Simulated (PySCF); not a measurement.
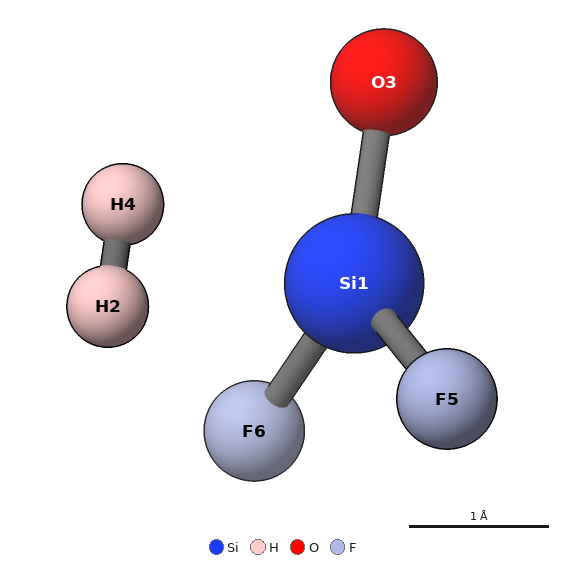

Numbered structure. The computed structure is the end point of a PBE0-D4/def2-TZVP optimisation. No frequency run is at hand to confirm it as a minimum.

List the bonds and their lengths.

```json
{"bond": "Si1–O3", "length (Å)": "1.503"}
{"bond": "Si1–F5", "length (Å)": "1.569"}
{"bond": "Si1–F6", "length (Å)": "1.569"}
{"bond": "H2–H4", "length (Å)": "0.763"}
```

The PBE0-D4/def2-TZVP run behind this (6 atoms in its input) took 2.4 min (wall time) on 4 threads of AMD EPYC. The host was shared with other jobs.
